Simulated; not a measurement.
Run report: W$_{4}$Te$_{8}$O, single-point calculation

W$_{4}$Te$_{8}$O (slab, 13 atoms in the cell), computed with DFT, PBE, dispersion d3bj, plane waves, PAW, PAW set soft_1, spin-polarised.

The run did not end well.

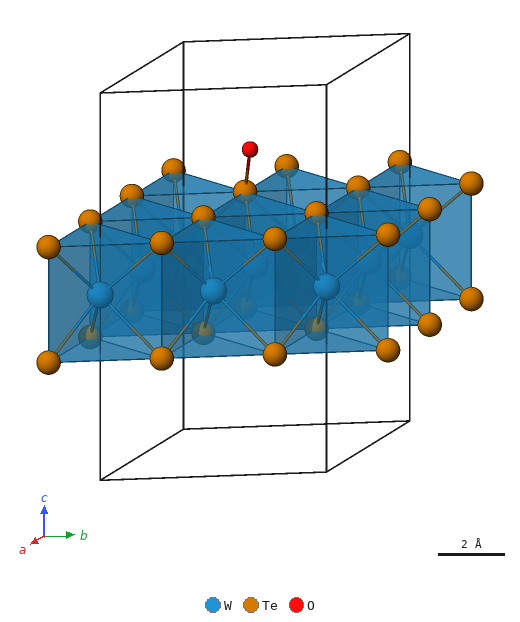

The structure (polyhedral view of the cell of the calculation, with the vacuum cut short, seen slightly off an axis; polyhedra are completed across the faces of the cell). An atom can appear more than once, as a periodic image.

Input
```yaml
crystal:
  lattice:
    - [7.0196749676, 0.0, 0.0]
    - [-3.5098374838, 6.0792168482, 0.0]
    - [0.0, 0.0, 19.1482052544]
  atoms:
    - { symbol: W, position: [0.0, 0.0, 0.3041591914] }
    - { symbol: W, position: [0.0, 0.5, 0.3041591914] }
    - { symbol: W, position: [0.5, 0.0, 0.3041591914] }
    - { symbol: W, position: [0.5, 0.5, 0.3041591914] }
    - { symbol: Te, position: [0.1666666667, 0.3333333333, 0.3994215203] }
    - { symbol: Te, position: [0.1666666667, 0.8333333333, 0.3994215203] }
    - { symbol: Te, position: [0.6666666667, 0.3333333333, 0.3994215203] }
    - { symbol: Te, position: [0.6666666667, 0.8333333333, 0.3994215203] }
    - { symbol: Te, position: [0.1666666667, 0.3333333333, 0.2088968625] }
    - { symbol: Te, position: [0.1666666667, 0.8333333333, 0.2088968625] }
    - { symbol: Te, position: [0.6666666667, 0.3333333333, 0.2088968625] }
    - { symbol: Te, position: [0.6666666667, 0.8333333333, 0.2088968625] }
    - { symbol: O, position: [0.3333333333, 0.4166666666, 0.4822095705], spin: 2.0 }
basis:
  ecutwfc: 420
kpoints:
  mp_grid: { grid: [6, 6, 1] }
hamiltonian:
  xc: pbe
  pseudopotentials: { kind: paw, paw: { folder: soft_1 } }
  dispersion: d3bj
scf:
  occupations: { method: gaussian, width: 0.05 }
  max_iter: 5
output:
  forces: true
  eigenvalues: true
magnetization:
  spin_polarized: true
efield:
  axis: 3
  dipole_correction: true
  ramp_width: 0.04
```

Machine: 4 threads of Intel Xeon (Granite Rapids), 32 GiB of memory available, shared host.

Launch command:
```bash
dft run input.yaml --threads 4 --pin off --max-ram 12288MiB --backend cpu --events-out ev --progress --plain --runs-dir out
```

What the program printed
```
Engine: dft, x86_64-unknown-linux-gnu
Pseudopotentials: kind: paw
Pseudopotential: W, paw, valence charge 14, recommended cutoff 420 eV (normal), [file]
Pseudopotential: Te, paw, valence charge 16, recommended cutoff 420 eV (normal), [file]
Pseudopotential: O, paw, valence charge 6, recommended cutoff 420 eV (normal), [file]
Functional definition: PBE
  parameter kappa = 0.804
  parameter beta = 0.06672455060314922
  exchange = pbe_x(kappa = kappa, mu = beta*pi^2/3)
  correlation = pbe_c(beta = beta)
Crystal: 13 atoms, lattice volume = 817.133 Å³
Basis set: ecut = 420 eV, 15909 PW (Γ), exchange–correlation on 96×96×256 points (8 copies of the dense FFT grid, shifted against one another)
Bands: 116, of which v1, the nominal top of the filled ones, is band 95 counted from 1 (94 counted from 0)
Symmetry: 2 space group operations
k-points: 13 of 36 (time reversal used)
Non-local potential: W, projectors of the file, l = 0: 3, l = 1: 2, l = 2: 2, l = 3: 1
Non-local potential: Te, projectors of the file, l = 0: 2, l = 1: 2, l = 2: 2, l = 3: 1
Non-local potential: O, projectors of the file, l = 0: 2, l = 1: 2, l = 2: 1
PAW form: soft (Blöchl's): semilocal exchange-correlation on the pseudo side does not see the compensation charge
PAW one-centre angular grid: W, 590 points (default); XC on 64 Gauss nodes
PAW one-centre angular grid: Te, 590 points (default); XC on 64 Gauss nodes
PAW one-centre angular grid: O, 110 points (default); XC on 64 Gauss nodes
Initial density: superposition of atomic densities (neutral atoms: chi_scale 0, normalization atom)
Starting moments: Σ|m| = 2 μB on 1 of 13 sites
Initial wavefunctions: pseudopotential atomic-orbital guess
Functional: x = pbe(κ = 0.804, μ = 0.2195149727645171), c = pbe(β = 0.06672455060314922)
SCF iter   1: F=—  HF=-97954.320769 eV  |F-HF|=—  |Δ(HF+E_count)|=         —  Δρ=2.86e-2 (↑1.63e-2 ↓2.86e-2)  dr2=1.18e1  dr2_m=2.82e0  M=0.000 μB ∫|m|=0.317 μB  β_m=0.30  ethr=3.10e-3  p=-0.000 e·Å  D=-3.09e-6 V/Å  ΔV_dip=0.00 eV  dr2_dipole=8.24e-2  V_vac-E_F(+/−)=5.62/5.62 eV  ⟨swp⟩=8.7  Hψ=13504  notcnv=0  defer=11
Mixer restart at iter 1: flushing history
efield: sawtooth ramp at fractional position 0.8256 (placed from the atoms, in the widest stretch of the axis that holds none; the zero of the levels goes with the place), width 0.0400; the density the first Hamiltonian is built on has a dipole p = -0.000 e·Å; the dipole correction subtracts the counter field D = -3.09e-6 V/Å, which shifts the + side's vacuum level by +0.00 eV against the − side's; the planar-averaged density in the ramp window peaks in size at 2.7e-6 e/Å³
preconditioner: auto → Resta (q_TF=auto, 2.139 Å⁻¹)  ε∞=3.2  [insulator: Δε(μ)=0.830 eV  Ē_g=7.598 eV  σ=0.050 eV  W_gap=1.00  n_scr=138 (ndim 8)  ℏωp=11.3 eV  f_vac=0.596  D(μ)=0.00/eV (n_scr^D=0)  ε∞_Penn≈3.2  vacuum switching on, ρ_ref=4.2e-3 e/Å³]
spin=Collinear: Resta preconditioning applied to the charge; magnetization (m = ρ↑ − ρ↓) channel mixes plain (no charge-response kernel on spin).
SCF iter   2: F=—  HF=-97953.883395 eV  |F-HF|=—  |Δ(HF+E_count)|=   4.37e-1  Δρ=1.91e-2 (↑1.30e-2 ↓1.91e-2)  dr2=2.69e0  dr2_m=1.48e0  M=0.000 μB ∫|m|=0.268 μB  β_m=0.30  ethr=3.10e-3  p=-0.101 e·Å  D=-2.23e-2 V/Å  ΔV_dip=0.43 eV  dr2_dipole=2.38e-2  V_vac-E_F(+/−)=5.28/4.85 eV  ⟨swp⟩=2.8  Hψ=4705  notcnv=0  defer=390  κ⁻¹=1.0e0(r=1)
density mixer auto → broyden: gapped, with many states about μ (density of states about μ 0.31 of a free-electron gas's, 138 screened modes)
SCF iter   3: F=—  HF=-97953.995622 eV  |F-HF|=—  |Δ(HF+E_count)|=   1.12e-1  Δρ=1.10e-2 (↑9.79e-3 ↓1.10e-2)  dr2=8.84e-1  dr2_m=6.32e-1  M=0.000 μB ∫|m|=0.216 μB  β_m=0.30  ethr=1.41e-3  p=-0.175 e·Å  D=-3.88e-2 V/Å  ΔV_dip=0.74 eV  dr2_dipole=1.04e-2  V_vac-E_F(+/−)=5.41/4.67 eV  ⟨swp⟩=13.3  Hψ=26778  notcnv=0  κ⁻¹=1.2e-1(r=2)
SCF iter   4: F=—  HF=-97953.852500 eV  |F-HF|=—  |Δ(HF+E_count)|=   1.43e-1  Δρ=5.01e-3 (↑5.01e-3 ↓2.44e-3)  dr2=1.41e-1  dr2_m=6.86e-2  M=0.000 μB ∫|m|=0.108 μB  β_m=0.30  ethr=4.65e-4  p=-0.275 e·Å  D=-6.10e-2 V/Å  ΔV_dip=1.17 eV  dr2_dipole=3.91e-4  V_vac-E_F(+/−)=5.54/4.37 eV  ⟨swp⟩=11.0  Hψ=22674  notcnv=0  κ⁻¹=1.3e-2(r=3)
SCF iter   5: F=—  HF=-97953.827384 eV  |F-HF|=—  |Δ(HF+E_count)|=   2.51e-2  Δρ=2.54e-3 (↑2.54e-3 ↓1.26e-3)  dr2=4.38e-2  dr2_m=1.81e-2  M=0.000 μB ∫|m|=0.068 μB  β_m=0.30  ethr=7.43e-5  p=-0.297 e·Å  D=-6.57e-2 V/Å  ΔV_dip=1.26 eV  dr2_dipole=9.06e-5  V_vac-E_F(+/−)=5.55/4.30 eV  ⟨swp⟩=8.4  Hψ=19302  notcnv=0  κ⁻¹=9.2e-3(r=4)
```

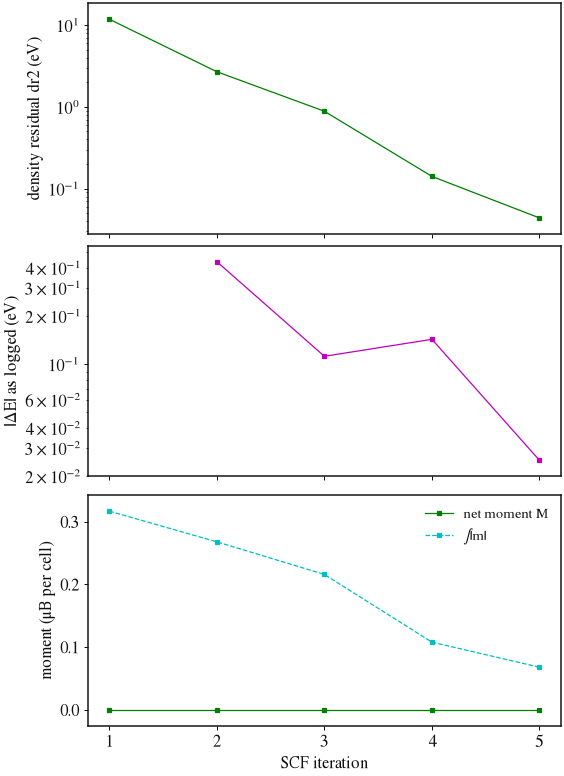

Convergence of the self-consistent field: density residual dr2, size of the energy change and magnetic moment against the SCF iteration. The residual is still falling at the last step (down to 0.04), so the run was stopped before it got there. The net moment stays at 0.0 μB per cell.

```
Error: did not converge after 5 iterations: dr2 = 4.38e-2 (threshold 1.00e-7), under the density mixer `broyden`, the choice of which `scf.mixing.algorithm: auto` left to the run (type `scf.mixing.algorithm: broyden` to keep it); raise `scf.max_iter`, which need not help a stalled SCF, or adjust the mixing (`scf.mixing`) or, under a smearing, its width (`scf.occupations.width`, in either direction: another width is another result); this SCF holds its density and magnetisation to the symmetry operations that it keeps, and cannot end on a state that breaks one of them: if the state sought breaks one, re-run with `crystal.symmetry.detect: false`, without `crystal.symmetry.time_reversal: true`, on a non-collinear deck whose state breaks time reversal, with `crystal.symmetry.time_reversal: false` beside it (there exact exchange or a DFT+U term alone can polarise the run; a magnetic state wants starting moments), where the deck allows it (that run may end on another state, and need not converge either); the iterations of this SCF solved its open shells (`scf.mixing.spin_hold`): under `scf.lower_state_search: off` none does, but the run then seeks no lower state either and can end higher; this run sums exchange and correlation on more points than the dense box has (`basis.xc_grid`), where a deck that converges on the dense box may not converge: try another level (where the key is left out runs that use forces, runs that use the stress, dielectric runs by a finite field, finite-displacement phonons, runs of phonons.displacement_patterns under a GGA or a meta-GGA, phonons by method: dfpt, dielectric runs by the response, runs on support functions, runs on PAW files under a meta-GGA or a hybrid on one, runs at kind: all_electron or under a hybrid on a GGA, runs under a text's formulas of a gradient, and runs on PAW files that evaluate rPW86 or Becke's exchange or LYP's correlation can take a finer level, which can go by the root key accuracy; a number is taken as typed), or, where it is served, `1`, the dense box, on which forces and the stress change with where the atoms sit on the grid; a lower level also moves a field's Born charges, by the response (dielectric, § Limitations, in the input reference) or by a finite field; under a meta-GGA, try another mixer (`scf.mixing.algorithm: anderson`); mind that the stability of the state on which such a run converges can go unchecked at the default of `scf.lower_state_search`; see `basis.xc_grid`, Limitations — the other mixer that `auto` picks from is left to try (`scf.mixing.algorithm: msr1`); it can need more iterations, either can converge an SCF that the other leaves open, and the two can end on different states; the input reference at `scf.mixing.algorithm` says more, and from which start to try it
```

What the run reported

| quantity | value |
| --- | --- |
| outcome | not converged |
| wall time | 35 s (CPU time 2.3 min) |
| peak memory | 2.9 GiB |

What went wrong

This input holds a deliberate fault: too few SCF iterations. The cap is below what the field needs. The run did not converge: “did not converge after 5 iterations: dr2 = 4.38e-2 (threshold 1.00e-7), under the density mixer `broyden`, the choice of which `scf.mixing.algorithm: auto` left to the run (type `scf.mixing.algorithm: broyden` to keep it) …” Its last values are not results.
